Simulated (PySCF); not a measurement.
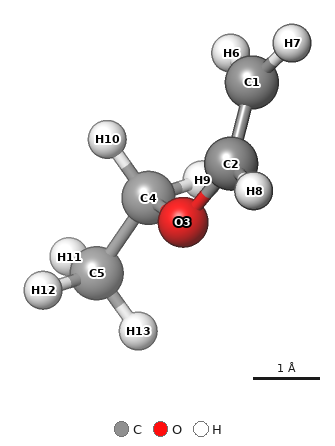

Figure 1. The input geometry (ball-and-stick view, seen at a tilt; atoms are numbered from 1 in the order of the input). Bond lengths as drawn: C–C 1.34 to 1.51 Å, C–H 1.09 to 1.11 Å and C–O 1.34 to 1.41 Å.

**Run report: C4H8O, NMR shielding calculation**

- system: C4H8O, SMILES C=COCC
- method: GIAO PBE0/pcSseg-1 NMR shielding, non-relativistic, IEF-PCM chloroform (PySCF 2.14.0)

The geometry comes from this level: PBE0-D3(BJ)/def2-SVP. Figures and captions count atoms from 1; the log counts them from 0 in places.

**The input**
```
{"job": {"xc": "PBE0", "basis": "pcSseg-1", "solvent": "chloroform", "kind": "nmr", "pop": true}, "charge": 0, "multiplicity": 1}
C     -1.723935    -1.520744     0.330361
C     -1.324482    -0.783117    -0.712834
O     -0.290664     0.067090    -0.783755
C      0.500713     0.237444     0.368961
C      1.584463     1.239194     0.059361
H     -1.224368    -1.513805     1.300060
H     -2.594639    -2.166572     0.214140
H     -1.852882    -0.817261    -1.670832
H      0.931462    -0.736334     0.670961
H     -0.134911     0.581939     1.206980
H      2.228261     1.392605     0.937589
H      1.148504     2.207843    -0.226092
H      2.211107     0.888033    -0.773669
```

The first line tells a small driver script what to run in PySCF; the rest is the geometry in Å.

Command:
```bash
OMP_NUM_THREADS=1 python <driver script> task.json out
```

**Output**
```
coarse grid: 10392 points
cycle   1  E = -232.0382997883  dE =  4.848e-01  |g| = 5.097e-01  |ddm| = 2.978e+00
cycle   2  E = -232.0150346424  dE =  2.327e-02  |g| = 6.356e-01  |ddm| = 7.772e-01
cycle   3  E = -232.0905265609  dE = -7.549e-02  |g| = 8.437e-02  |ddm| = 4.546e-01
cycle   4  E = -232.0916960941  dE = -1.170e-03  |g| = 3.113e-02  |ddm| = 6.625e-02
cycle   5  E = -232.0918944723  dE = -1.984e-04  |g| = 1.014e-02  |ddm| = 2.735e-02
cycle   6  E = -232.0919183554  dE = -2.388e-05  |g| = 2.607e-03  |ddm| = 8.875e-03
cycle   7  E = -232.0919199530  dE = -1.598e-06  |g| = 2.780e-04  |ddm| = 1.873e-03
final grid: 99016 points
cycle   8  E = -232.1327791775  dE = -3.006e-05  |g| = 1.104e-02  |ddm| = 2.775e-02
cycle   9  E = -232.1327542040  dE =  2.497e-05  |g| = 1.624e-02  |ddm| = 1.534e-02
cycle  10  E = -232.1328025629  dE = -4.836e-05  |g| = 1.813e-03  |ddm| = 9.854e-03
cycle  11  E = -232.1328033246  dE = -7.617e-07  |g| = 1.895e-04  |ddm| = 1.543e-03
cycle  12  E = -232.1328033297  dE = -5.169e-09  |g| = 1.225e-04  |ddm| = 2.110e-04
cycle  13  E = -232.1328033334  dE = -3.632e-09  |g| = 1.963e-05  |ddm| = 9.257e-05
cycle  14  E = -232.1328033334  dE = -8.049e-11  |g| = 6.757e-06  |ddm| = 1.668e-05
```

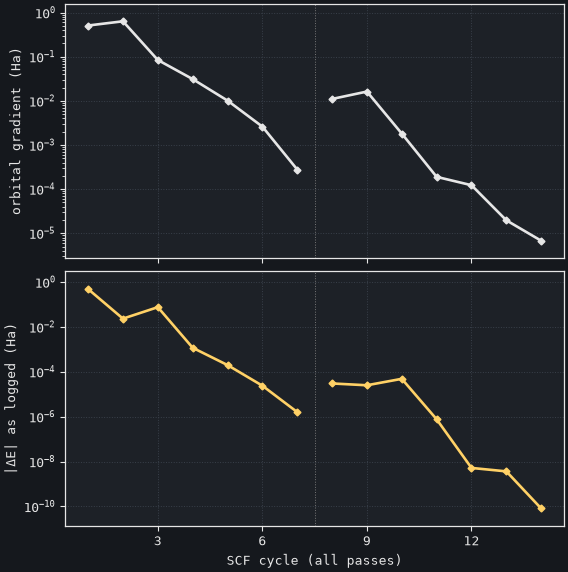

Figure 2. Convergence of the self-consistent field: orbital gradient and size of the energy change against the SCF cycle. The dotted line marks the change from a coarse to the final integration grid. The first 7 cycles use a coarse grid, the final grid takes over at cycle 8, and the field converges after 14 cycles in all.

```
converged SCF energy = -232.1328033334

GIAO shielding tensors (ppm)
atom      isotropic    diamagn.    paramagn.     s11        s22        s33       span
  0 C       97.796     258.681    -160.885      5.900    114.897    172.591    166.691
  1 C       24.638     249.650    -225.012    -86.755     55.983    104.686    191.441
  2 O      188.258     399.485    -211.227     73.684    214.342    276.749    203.065
  3 C      121.985     249.154    -127.169    102.033    102.750    161.172     59.140
  4 C      168.733     246.200     -77.466    154.981    167.137    184.082     29.101
  5 H       27.108      32.571      -5.463     24.739     24.824     31.761      7.022
  6 H       27.140      28.620      -1.480     25.739     25.832     29.849      4.110
  7 H       24.534      29.186      -4.653     21.174     25.543     26.885      5.711
  8 H       27.754      32.436      -4.682     23.573     28.202     31.488      7.915
  9 H       27.754      32.488      -4.734     23.574     28.250     31.437      7.863
 10 H       30.029      27.959       2.070     25.951     27.480     36.655     10.704
 11 H       29.807      28.942       0.865     26.070     27.711     35.639      9.570
 12 H       29.805      28.925       0.880     26.067     27.722     35.626      9.559
```

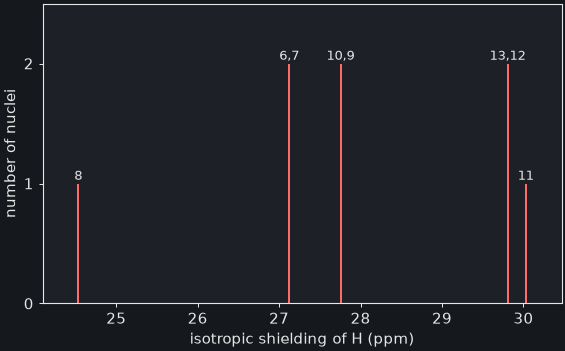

Figure 3. Isotropic shieldings of the hydrogen nuclei in this fixed geometry, labelled by atom number; shielding grows to the right, so chemical shift grows to the left. The least shielded is H8 (24.5 ppm), the most shielded H11 (30.0 ppm).

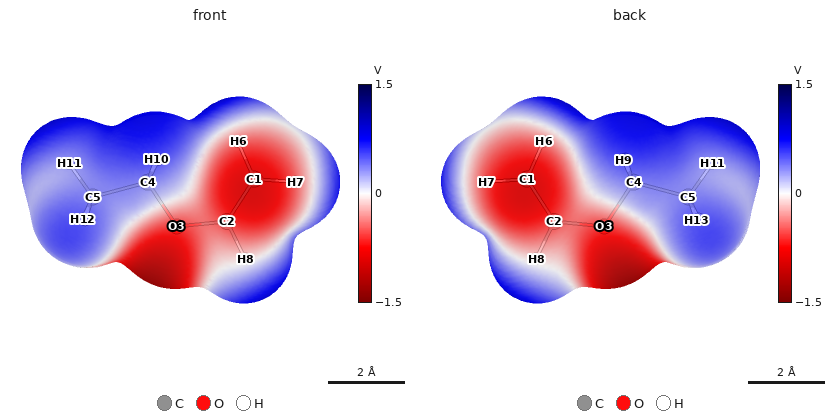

Figure 4. The molecular electrostatic potential painted on the density surface at 0.002 e/bohr³, seen face on and from behind; red is negative and blue positive. A positive charge is drawn to the negative regions and a negative charge to the positive ones. Its dipole moment is 1.21 D.

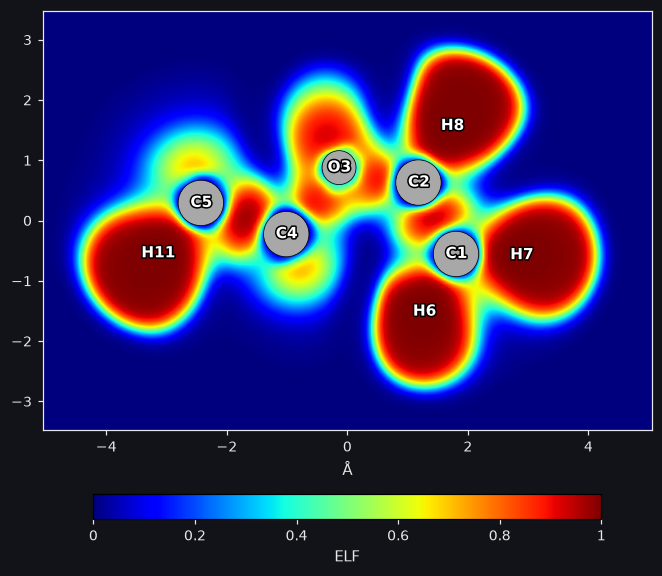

Figure 5. Electron localisation function on the plane of atoms H6, C1 and H7. Grey discs, where drawn, cover atomic cores. The plane passes through C, O and H nuclei. C–C (1.34 Å): the ELF peaks at about 0.95 between the atoms (a double or triple bond). C–H (1.09 Å): the ELF climbs to about 1 towards the hydrogen, as it does in any bond to H; a covalent bond by its length. C–O (1.41 Å): the ELF peaks at about 0.90 between the atoms, which marks a polar covalent bond.

**Key numbers**

```tsv
quantity	value
outcome	converged
total energy	−232.132803 hartree
HOMO	−6.71 eV
LUMO	0.95 eV
dipole moment	1.21 D
isotropic shielding, C	24.6 to 168.7 ppm
isotropic shielding, O	188.3 ppm
isotropic shielding, H	24.5 to 30.0 ppm
hardware	1 CPU thread, shared host
wall time	22 s
peak memory	0.7 GiB
```

Hardware used: one thread of Intel Xeon Platinum 8175M. The machine was shared with other jobs.
